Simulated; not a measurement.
**Al(100) / 5.0 Å vacuum / Al(100): how fine must the k-mesh be?**

Aim: the cost and the error of coarse meshes across the current in Al(100) / 5.0 Å vacuum / Al(100).

Program: an electronic-structure code. Level of theory: plane-wave DFT, PBE, PAW files; density and current solved under bias between two reservoirs (Landauer), atoms on ideal sites. Results are calculated unless marked as measured.

**1. Starting point**

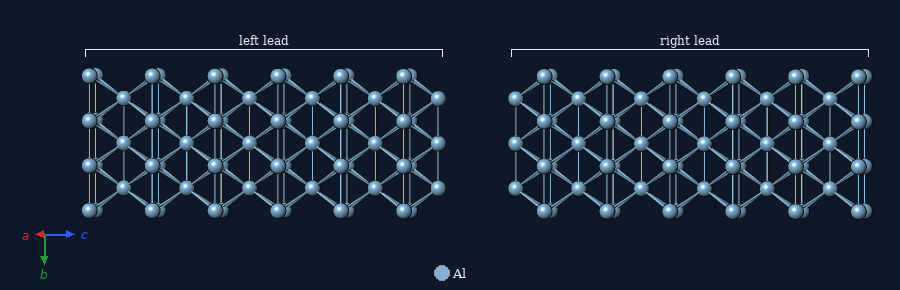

Start, viewed from the side, with the c axis across the page; aluminium light blue. 1×3×1 cells are drawn. Some periodic images of atoms are drawn too.

The cell holds 24 atoms: 24 Al. Cell: a = 2.862 Å, b = 2.862 Å, c = 63.528 Å, α = 90.0°, β = 90.0°, γ = 90.0°. It derives from Al. Regions: left lead, 12 atoms (12 Al); right lead, 12 atoms (12 Al). Vacuum lies along c.

**2. Transmission mesh of span 12 Å**

This rung takes 4×4 points for the density and 6×6 for the transmission; the ladder names a rung by the width, 12 Å, that the transmission's count times the spacing of lattice rows has to reach. The coarsest rung comes first, to see how wrong a quick look can be.

 

Contents of input.yaml:

```yaml
crystal:
  lattice:
    - [2.862347037, 0.0, 0.0]
    - [0.0, 2.862347037, 0.0]
    - [0.0, 0.0, 63.52767]
  atoms:
    - { symbol: Al, position: [0.0, 0.0, 0.1101882062] }
    - { symbol: Al, position: [0.5, 0.5, 0.1420481028] }
    - { symbol: Al, position: [0.0, 0.0, 0.1739079995] }
    - { symbol: Al, position: [0.5, 0.5, 0.2057678961] }
    - { symbol: Al, position: [0.0, 0.0, 0.2376277927] }
    - { symbol: Al, position: [0.5, 0.5, 0.2694876894] }
    - { symbol: Al, position: [0.0, 0.0, 0.301347586] }
    - { symbol: Al, position: [0.5, 0.5, 0.3332074827] }
    - { symbol: Al, position: [0.0, 0.0, 0.3650673793] }
    - { symbol: Al, position: [0.5, 0.5, 0.3969272759] }
    - { symbol: Al, position: [0.0, 0.0, 0.4287871726] }
    - { symbol: Al, position: [0.5, 0.5, 0.4606470692] }
    - { symbol: Al, position: [0.5, 0.5, 0.5393529308] }
    - { symbol: Al, position: [0.0, 0.0, 0.5712128274] }
    - { symbol: Al, position: [0.5, 0.5, 0.6030727241] }
    - { symbol: Al, position: [0.0, 0.0, 0.6349326207] }
    - { symbol: Al, position: [0.5, 0.5, 0.6667925173] }
    - { symbol: Al, position: [0.0, 0.0, 0.698652414] }
    - { symbol: Al, position: [0.5, 0.5, 0.7305123106] }
    - { symbol: Al, position: [0.0, 0.0, 0.7623722073] }
    - { symbol: Al, position: [0.5, 0.5, 0.7942321039] }
    - { symbol: Al, position: [0.0, 0.0, 0.8260920005] }
    - { symbol: Al, position: [0.5, 0.5, 0.8579518972] }
    - { symbol: Al, position: [0.0, 0.0, 0.8898117938] }
kpoints:
  mp_grid: { grid: [4, 4, 1] }
hamiltonian:
  xc: pbe
scf:
  occupations: { method: fermi_dirac, width: 0.1 }
  max_iter: 80
output:
  current_voltage:
    leads: [[5, 7], [17, 19]]
    bias: [0.5]
    kmesh: [6, 6]
    de: 0.036
    electrode_ends: [11, 12]
  write_potential: true
  write_density: true
  volumetric_format: npy
```

Started as:

```console
> dft run input.yaml --threads 8 --pin off --max-ram 14336MiB --backend cpu --events-out ev --progress --plain --runs-dir out
```

Numbers of over 12 decimals in the logs are rounded to 6 here.

Log:

```text
Engine: dft, aarch64-unknown-linux-gnu
Pseudopotentials: kind: paw
Pseudopotential: Al, paw, valence charge 3, recommended cutoff 420 eV (normal), Al.paw
Functional definition: PBE
  parameter kappa = 0.804
  parameter beta = 0.066725
  exchange = pbe_x(kappa = kappa, mu = beta*pi^2/3)
  correlation = pbe_c(beta = beta)
Crystal: 24 atoms, lattice volume = 520.484 Å³
Basis set: ecut = 420 eV, 10169 PW (Γ)
Bands: 60, of which v1, the nominal top of the filled ones, is band 36 counted from 1 (35 counted from 0)
Symmetry: 16 space group operations
Space group: P4/mmm (ITA 123), of the structure as read, at distance tolerance 8.0e-5 Å
k-points: 6 of 16
Non-local potential: Al, projectors of the file, l = 0: 2, l = 1: 2, l = 2: 1
PAW form: soft (Blöchl's): semilocal exchange-correlation on the pseudo side does not see the compensation charge
PAW one-centre angular grid: Al, 110 points (default); XC on 64 Gauss nodes
Initial density: superposition of atomic densities (neutral atoms: chi_scale 0, normalization atom), corrected by the library's trained network
Initial wavefunctions: pseudopotential atomic-orbital guess
Functional: x = pbe(κ = 0.804, μ = 0.219515), c = pbe(β = 0.066725)
SCF iter   1: F=—  HF=-12896.629985 eV  |F-HF|=—  |Δ(HF+E_count)|=         —  Δρ=3.37e-3  dr2=2.09e0  ethr=1.77e-3  ⟨swp⟩=13.5  Hψ=2669  notcnv=0  defer=3
preconditioner: auto → LDOS  [metal: Δε(μ)=0.013 eV  Ē_g=6.745 eV  σ=0.100 eV  W_gap=0.03  n_scr=38 (ndim 8)  ℏωp=13.8 eV  f_vac=0.158  D(μ)=13.58/eV (n_scr^D=42)  β→1.0]
SCF iter   2: F=—  HF=-12896.569649 eV  |F-HF|=—  |Δ(HF+E_count)|=   6.03e-2  Δρ=1.73e-3  dr2=9.61e-2  ethr=1.77e-3  ⟨swp⟩=1.3  Hψ=464  notcnv=0  defer=16
SCF iter   3: F=—  HF=-12896.564470 eV  |F-HF|=—  |Δ(HF+E_count)|=   5.18e-3  Δρ=7.87e-4  dr2=2.41e-2  ethr=1.34e-4  ⟨swp⟩=2.5  Hψ=576  notcnv=0  defer=29
SCF iter   4: F=—  HF=-12896.562069 eV  |F-HF|=—  |Δ(HF+E_count)|=   2.40e-3  Δρ=1.36e-4  dr2=5.80e-4  ethr=3.34e-5  ⟨swp⟩=2.0  Hψ=441  notcnv=0  defer=29
SCF iter   5: F=—  HF=-12896.562088 eV  |F-HF|=—  |Δ(HF+E_count)|=   1.85e-5  Δρ=3.78e-5  dr2=2.17e-5  ethr=8.05e-7  ⟨swp⟩=2.5  Hψ=558  notcnv=0  defer=29
SCF iter   6: F=—  HF=-12896.562125 eV  |F-HF|=—  |Δ(HF+E_count)|=   3.75e-5  Δρ=1.05e-5  dr2=2.26e-6  ethr=3.02e-8  ⟨swp⟩=2.7  Hψ=585  notcnv=0  defer=21
SCF iter   7: F=—  HF=-12896.562125 eV  |F-HF|=—  |Δ(HF+E_count)|=   3.44e-7  Δρ=2.23e-6  dr2=1.84e-7  ethr=3.13e-9  ⟨swp⟩=2.7  Hψ=520  notcnv=0  defer=21
SCF iter   8: F=-12896.562125 eV  HF=-12896.562125 eV  |F-HF|=3.37e-8  |Δ(HF+E_count)|=   8.89e-9  Δρ=6.32e-7  dr2=3.59e-8  ethr=1.39e-10  ⟨swp⟩=51.0  Hψ=2429  notcnv=0
SCF 1 converged in 8 iterations: F = -12896.562125 eV  dr2 = 3.59e-8
  greatest PAW one-centre occupation: 0.479 electrons in one spin orbital (limit 2), on the Al atom at site 23 (counted from 0), in its partial waves of l = 0
bias +0 V, iteration  1: dr2 6.02e-3 eV, mean Fermi level 4.9664 eV
bias +0 V, iteration  2: dr2 4.42e-4 eV, mean Fermi level 4.9644 eV
bias +0 V, iteration  3: dr2 1.08e-4 eV, mean Fermi level 4.9640 eV
bias +0 V, iteration  4: dr2 2.18e-5 eV, mean Fermi level 4.9641 eV
bias +0 V, iteration  5: dr2 7.50e-7 eV, mean Fermi level 4.9640 eV
bias +0 V, iteration  6: dr2 1.15e-7 eV, mean Fermi level 4.9640 eV
bias +0 V, iteration  7: dr2 8.87e-9 eV, mean Fermi level 4.9640 eV
bias +0.5 V, iteration  1: dr2 1.51e2 eV, mean Fermi level 4.9882 eV
bias +0.5 V, iteration  2: dr2 2.04e1 eV, mean Fermi level 4.9727 eV
bias +0.5 V, iteration  3: dr2 1.89e0 eV, mean Fermi level 4.9663 eV
bias +0.5 V, iteration  4: dr2 4.75e-2 eV, mean Fermi level 4.9638 eV
bias +0.5 V, iteration  5: dr2 4.51e-3 eV, mean Fermi level 4.9653 eV
bias +0.5 V, iteration  6: dr2 6.03e-4 eV, mean Fermi level 4.9645 eV
bias +0.5 V, iteration  7: dr2 1.17e-4 eV, mean Fermi level 4.9648 eV
bias +0.5 V, iteration  8: dr2 1.01e-5 eV, mean Fermi level 4.9649 eV
bias +0.5 V, iteration  9: dr2 1.19e-5 eV, mean Fermi level 4.9649 eV
bias +0.5 V, iteration 10: dr2 1.31e-7 eV, mean Fermi level 4.9649 eV
bias +0.5 V, iteration 11: dr2 9.89e-9 eV, mean Fermi level 4.9649 eV
transmission: 31 of 310 steps passed
transmission: 62 of 310 steps passed
[...]
transmission: 310 of 310 steps passed
WARN: The output density's exchange-correlation potential varies sharply where the density is thin. Do not read a vacuum level from v_tot or v_xc, or from such a field of the output density. On a cell that repeats whose density bears no net charge and no dipole along the vacuum's axis use v_es (v_loc + v_h of the components); under efield.dipole_correction with no amplitude use v_es + v_field, which holds any externa [...]
SCF converged after 8 iterations
Free energy (F): -12896.562125 eV
Harris-Foulkes:  -12896.562125 eV  (|F-HF|=3.37e-8)
Internal energy: -12896.125461 eV  (E = F + TS)
E sigma→0 (E₀):  -12896.343793 eV
Entropy (-TS):   -0.436664 eV (-18.194 meV/atom)
Fermi energy:    4.962690 eV
--- Per-component energies (eV) ---
  E_band       = 57.602859
  E_kinetic    = 537.464065
  E_local      = -17275.089918  (includes V_loc(G=0)·N_el)
  E_nonlocal   = 246.992199
  E_hartree    = 8660.810687
  E_xc         = -946.917314
  E_vxc        = -686.146467  (∫ρ·V_xc dr)
  E_paw        = -11215.401793  (= ΣΔE_a)
  E_vpaw       = -87.252504  (= ΣTr[D̂ρ^β])
  E_aug_tail   = -0.000053  (compensation charges beyond the density's cutoff)
  E_ewald      = 7096.016666
  E_smearing   = -0.436664  (= −TS)
  E_closure    = -0.000000  (closes the sum)
  Σ components = -12896.562125   (vs F -12896.562125, Δ=0.00e0)
--- Band table (eV; the first three rows and the last of 6) ---
  k-point 0: bands = [... 32 lower, 8.1630, 8.5606, 9.0309, 9.5746, 9.7993, 10.3542, 10.3542, 10.5436, ... 20 higher]
  k-point 1: bands = [... 32 lower, 4.6661, 4.6674, 5.1288, 5.1322, 5.5494, 5.6595, 5.7302, 5.7335, ... 20 higher]
  k-point 2: bands = [... 32 lower, 2.9010, 2.9087, 2.9176, 2.9246, 3.8902, 3.9027, 3.9177, 3.9287, ... 20 higher]
  k-point 5: bands = [... 32 lower, 4.0626, 4.0626, 4.0651, 4.0651, 4.3611, 4.3623, 4.3629, 4.3640, ... 20 higher]
--- Current–voltage curve ---
  leads      : [5, 7] from 7.00 to 29.26 and [17, 19] from 34.26 to 56.53 Å, reservoirs outside 21.17 and 42.36
  electrodes : end at 29.26 and 34.26 Å
  density    : 121 bands, filled at a thermal energy of 1.000e-1 eV; current at 300 K
  bias (V)   current (A)   every other point   every other energy   edges, levels   drop (V)   electrons moved   misfit (meV)   iterations
        +0      0.0000e0            0.0000e0             0.0000e0        0.0000e0     +0.000            0.00e0           83.6   7
      +0.5     1.0493e-6           9.1319e-7            1.0494e-6      4.8183e-11     +0.488           9.47e-3           83.0   11
  At 0 V the conductance is 2.3466e-6 S, 2.8642e13 S/m².
```

Run time: 44 s. Hardware: 8 threads of Arm Neoverse V1, shared host; peak memory 2.2 GiB; 4.9 min of CPU time.

Reading the cycles: dr2 is the Hartree energy of the density residual (eV), the measure of convergence; HF is the Harris–Foulkes estimate of the energy, which meets the free energy F at convergence.

The run finished; it serves as a test, and its numbers are not taken as the result.

**3. Transmission mesh of span 25 Å**

This rung takes 7×7 points for the density and 10×10 for the transmission; the ladder names a rung by the width, 25 Å, that the transmission's count times the spacing of lattice rows has to reach.

 

Edit input.yaml of step 2 so:

```diff
@@ -31,3 +31,3 @@
 kpoints:
-  mp_grid: { grid: [4, 4, 1] }
+  mp_grid: { grid: [7, 7, 1] }
 hamiltonian:
@@ -41,3 +41,3 @@
     bias: [0.5]
-    kmesh: [6, 6]
+    kmesh: [10, 10]
     de: 0.036
```

Log:

```text
[...]
Crystal: 24 atoms, lattice volume = 520.484 Å³
Basis set: ecut = 420 eV, 10169 PW (Γ)
Bands: 60, of which v1, the nominal top of the filled ones, is band 36 counted from 1 (35 counted from 0)
Symmetry: 16 space group operations
[...]
k-points: 10 of 49
[...]
SCF iter   1: F=—  HF=-12898.683466 eV  |F-HF|=—  |Δ(HF+E_count)|=         —  Δρ=2.41e-3  dr2=2.07e0  ethr=1.77e-3  ⟨swp⟩=12.1  Hψ=4023  notcnv=0  defer=17
[...]
SCF iter   7: F=-12898.635189 eV  HF=-12898.635189 eV  |F-HF|=6.42e-10  |Δ(HF+E_count)|=   4.53e-8  Δρ=1.07e-6  dr2=2.03e-8  ethr=1.39e-10  ⟨swp⟩=50.9  Hψ=4160  notcnv=0
SCF 1 converged in 7 iterations: F = -12898.635189 eV  dr2 = 2.03e-8
[...]
bias +0 V, iteration  1: dr2 6.81e-2 eV, mean Fermi level 5.0951 eV
bias +0 V, iteration  2: dr2 5.22e-4 eV, mean Fermi level 5.0927 eV
bias +0 V, iteration  3: dr2 7.51e-5 eV, mean Fermi level 5.0921 eV
bias +0 V, iteration  4: dr2 1.54e-6 eV, mean Fermi level 5.0920 eV
bias +0 V, iteration  5: dr2 1.33e-7 eV, mean Fermi level 5.0918 eV
bias +0 V, iteration  6: dr2 6.14e-9 eV, mean Fermi level 5.0918 eV
bias +0.5 V, iteration  1: dr2 8.19e1 eV, mean Fermi level 5.0626 eV
bias +0.5 V, iteration  2: dr2 6.00e0 eV, mean Fermi level 5.0818 eV
bias +0.5 V, iteration  3: dr2 1.30e-2 eV, mean Fermi level 5.0931 eV
bias +0.5 V, iteration  4: dr2 7.23e-4 eV, mean Fermi level 5.0903 eV
bias +0.5 V, iteration  5: dr2 2.38e-5 eV, mean Fermi level 5.0908 eV
bias +0.5 V, iteration  6: dr2 5.62e-6 eV, mean Fermi level 5.0909 eV
bias +0.5 V, iteration  7: dr2 5.83e-6 eV, mean Fermi level 5.0910 eV
bias +0.5 V, iteration  8: dr2 1.76e-7 eV, mean Fermi level 5.0910 eV
bias +0.5 V, iteration  9: dr2 1.10e-8 eV, mean Fermi level 5.0910 eV
transmission: 72 of 651 steps passed
transmission: 134 of 651 steps passed
[...]
transmission: 651 of 651 steps passed
[...]
SCF converged after 7 iterations
Free energy (F): -12898.635189 eV
[...]
Internal energy: -12898.331814 eV  (E = F + TS)
E sigma→0 (E₀):  -12898.483502 eV
Entropy (-TS):   -0.303375 eV (-12.641 meV/atom)
Fermi energy:    5.104165 eV
[...]
--- Band table (eV; the first three rows and the last of 10) ---
  k-point 0: bands = [... 32 lower, 8.1550, 8.5511, 8.9925, 9.5525, 9.7768, 10.3524, 10.3524, 10.5268, ... 20 higher]
  k-point 1: bands = [... 32 lower, 6.8904, 6.9067, 7.0248, 7.0743, 7.4231, 7.4979, 7.4987, 7.7053, ... 20 higher]
  k-point 2: bands = [... 32 lower, 3.9224, 4.0524, 4.3140, 4.3157, 4.9018, 4.9047, 5.5884, 5.5977, ... 20 higher]
  k-point 9: bands = [... 32 lower, 4.2686, 4.2712, 4.5235, 4.5265, 4.9528, 4.9561, 4.9602, 4.9673, ... 20 higher]
--- Current–voltage curve ---
[...]
electrodes : end at 29.26 and 34.26 Å
  density    : 108 bands, filled at a thermal energy of 1.000e-1 eV; current at 300 K
[...]
At 0 V the conductance is 4.4788e-6 S, 5.4666e13 S/m².
```

Run time: 74 s. Hardware: 8 threads; peak memory 3 GiB.

The run finished; it serves as a test, and its numbers are not taken as the result.

**4. Transmission mesh of span 50 Å**

This rung takes 7×7 points for the density and 18×18 for the transmission; the ladder names a rung by the width, 50 Å, that the transmission's count times the spacing of lattice rows has to reach.

i

Edit input.yaml of step 3 so:

```diff
@@ -41,3 +41,3 @@
     bias: [0.5]
-    kmesh: [10, 10]
+    kmesh: [18, 18]
     de: 0.036
```

Log:

```text
[...]
Crystal: 24 atoms, lattice volume = 520.484 Å³
Basis set: ecut = 420 eV, 10169 PW (Γ)
Bands: 60, of which v1, the nominal top of the filled ones, is band 36 counted from 1 (35 counted from 0)
Symmetry: 16 space group operations
[...]
k-points: 10 of 49
[...]
SCF iter   1: F=—  HF=-12898.683466 eV  |F-HF|=—  |Δ(HF+E_count)|=         —  Δρ=2.41e-3  dr2=2.07e0  ethr=1.77e-3  ⟨swp⟩=12.1  Hψ=4023  notcnv=0  defer=17
[...]
SCF iter   7: F=-12898.635189 eV  HF=-12898.635189 eV  |F-HF|=6.42e-10  |Δ(HF+E_count)|=   4.53e-8  Δρ=1.07e-6  dr2=2.03e-8  ethr=1.39e-10  ⟨swp⟩=50.9  Hψ=4160  notcnv=0
SCF 1 converged in 7 iterations: F = -12898.635189 eV  dr2 = 2.03e-8
[...]
bias +0 V, iteration  1: dr2 6.81e-2 eV, mean Fermi level 5.0951 eV
bias +0 V, iteration  2: dr2 5.22e-4 eV, mean Fermi level 5.0927 eV
bias +0 V, iteration  3: dr2 7.51e-5 eV, mean Fermi level 5.0921 eV
bias +0 V, iteration  4: dr2 1.54e-6 eV, mean Fermi level 5.0920 eV
bias +0 V, iteration  5: dr2 1.33e-7 eV, mean Fermi level 5.0918 eV
bias +0 V, iteration  6: dr2 6.14e-9 eV, mean Fermi level 5.0918 eV
bias +0.5 V, iteration  1: dr2 8.19e1 eV, mean Fermi level 5.0626 eV
bias +0.5 V, iteration  2: dr2 6.00e0 eV, mean Fermi level 5.0818 eV
bias +0.5 V, iteration  3: dr2 1.30e-2 eV, mean Fermi level 5.0931 eV
bias +0.5 V, iteration  4: dr2 7.23e-4 eV, mean Fermi level 5.0903 eV
bias +0.5 V, iteration  5: dr2 2.38e-5 eV, mean Fermi level 5.0908 eV
bias +0.5 V, iteration  6: dr2 5.62e-6 eV, mean Fermi level 5.0909 eV
bias +0.5 V, iteration  7: dr2 5.83e-6 eV, mean Fermi level 5.0910 eV
bias +0.5 V, iteration  8: dr2 1.76e-7 eV, mean Fermi level 5.0910 eV
bias +0.5 V, iteration  9: dr2 1.10e-8 eV, mean Fermi level 5.0910 eV
transmission: 181 of 1705 steps passed
transmission: 341 of 1705 steps passed
[...]
transmission: 1705 of 1705 steps passed
[...]
SCF converged after 7 iterations
Free energy (F): -12898.635189 eV
[...]
Internal energy: -12898.331814 eV  (E = F + TS)
E sigma→0 (E₀):  -12898.483502 eV
Entropy (-TS):   -0.303375 eV (-12.641 meV/atom)
Fermi energy:    5.104165 eV
[...]
--- Band table (eV; the first three rows and the last of 10) ---
  k-point 0: bands = [... 32 lower, 8.1550, 8.5511, 8.9925, 9.5525, 9.7768, 10.3524, 10.3524, 10.5268, ... 20 higher]
  k-point 1: bands = [... 32 lower, 6.8904, 6.9067, 7.0248, 7.0743, 7.4231, 7.4979, 7.4987, 7.7053, ... 20 higher]
  k-point 2: bands = [... 32 lower, 3.9224, 4.0524, 4.3140, 4.3157, 4.9018, 4.9047, 5.5884, 5.5977, ... 20 higher]
  k-point 9: bands = [... 32 lower, 4.2686, 4.2712, 4.5235, 4.5265, 4.9528, 4.9561, 4.9602, 4.9673, ... 20 higher]
--- Current–voltage curve ---
[...]
electrodes : end at 29.26 and 34.26 Å
  density    : 108 bands, filled at a thermal energy of 1.000e-1 eV; current at 300 K
[...]
At 0 V the conductance is 4.6710e-6 S, 5.7011e13 S/m².
```

The job ended after 1.8 min (8 threads; peak memory 3 GiB).

This step gave:

| Quantity | Value |
| --- | --- |
| free energy | -12898.6352 eV |
| energy at zero smearing | -12898.4835 eV |
| Fermi energy | 5.104 eV |
| conductance at 0 V | 5.70e13 S/m² |
| conductance at 0 V per cell | 0.06029 G₀ |
| current at 0.5 V | 1.58e-6 A |
| voltage drop at 0.5 V | 0.4598 V |
| cell area | 8.193 Å² |
| I/V at the lowest positive bias, per cell | 0.04077 G₀ |

Cell area 8.193 Å². Current through one cell, I against bias:

```csv
bias (V),"current through one cell, I (μA)"
0.000,0
0.500,1.58
```

Curves for up to five of the biases; the window between the two Fermi levels is ±V/2. The transmission per spin, zone mean by energy, zero at the mean Fermi level; read off at these points:

```csv
energy (eV),0 V,0.5 V
-0.540,-,0.0242
-0.468,-,0.0218
-0.360,-,0.0438
-0.288,0.0297,0.0395
-0.252,0.0567,0.0400
-0.216,0.0443,0.0539
-0.180,0.0484,0.0487
-0.108,0.0448,0.0347
-0.036,0.0743,0.0297
0.000,0.0622,0.0315
0.036,0.0535,0.0355
0.108,0.0727,0.0508
0.216,0.0789,0.0388
0.288,0.0524,0.0593
0.360,-,0.0571
0.468,-,0.0816
0.540,-,0.0588
```

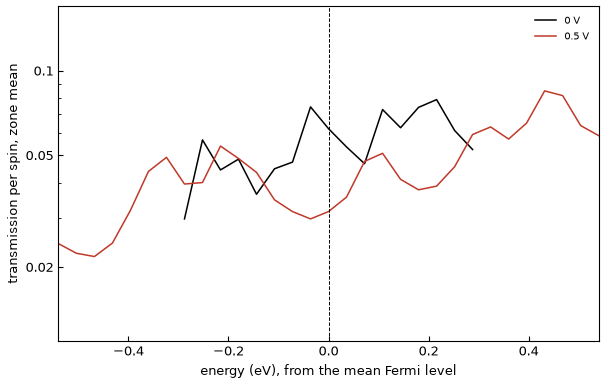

Transmission per spin, zone mean, plotted against energy.

The open channels of the leads at 0 V, zone mean by energy, zero at the Fermi level:

```csv
energy (eV),channels left,channels right
-0.288,1.53,1.53
-0.252,1.53,1.53
-0.216,1.56,1.56
-0.180,1.55,1.55
-0.144,1.58,1.58
-0.108,1.58,1.58
-0.072,1.56,1.56
-0.036,1.68,1.68
0.000,1.71,1.71
0.036,1.73,1.73
0.072,1.69,1.69
0.108,1.71,1.71
0.144,1.69,1.69
0.180,1.68,1.68
0.216,1.73,1.73
0.252,1.77,1.77
0.288,1.80,1.80
```

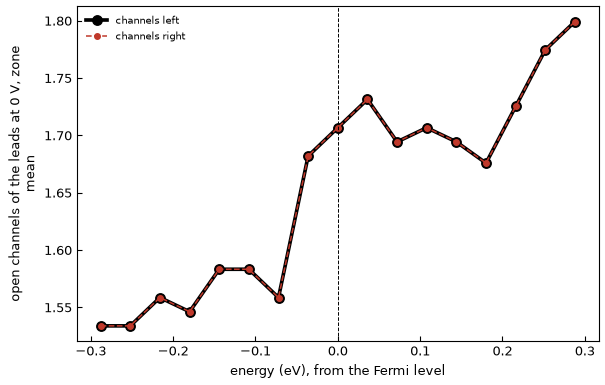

Open channels of the leads at 0 V, zone mean, plotted against energy.

Hartree potential energy less that at 0 V, planar mean, 0.5 V against z:

```csv
z (Å),"Hartree potential energy less that at 0 V, planar mean, 0.5 V (eV)"
0,-0.0131
5,0.225
10,0.247
15,0.244
20,0.237
25,0.237
30,0.229
35,-0.229
40,-0.222
45,-0.233
50,-0.253
55,-0.251
60,-0.185
```

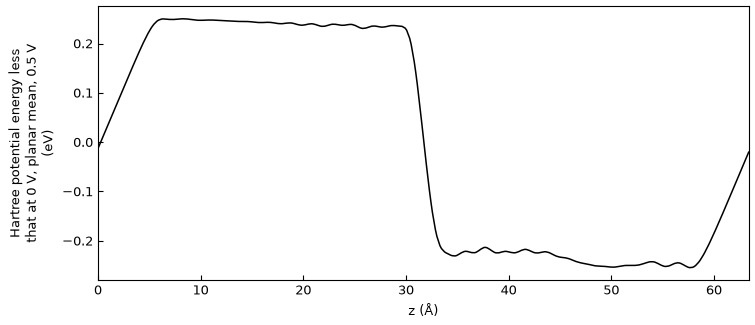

Hartree potential energy less that at 0 V, planar mean, 0.5 V against z.

The biased cycles converged, and the potential of a lead differs from one period to the next by at most 52 meV, more than the few hundredths of an eV wanted.

(Part 1 of 2 ends here.)

[Logs are printed without paths, hosts, clocks, repeated set-up lines and the standing remarks that a program may print on its own settings, such as how far it seeks lower states.]

[Hosts, paths, dates, database ids (printed as entryN), source tags and the programs' standing remarks are cut or masked in the printed files.]
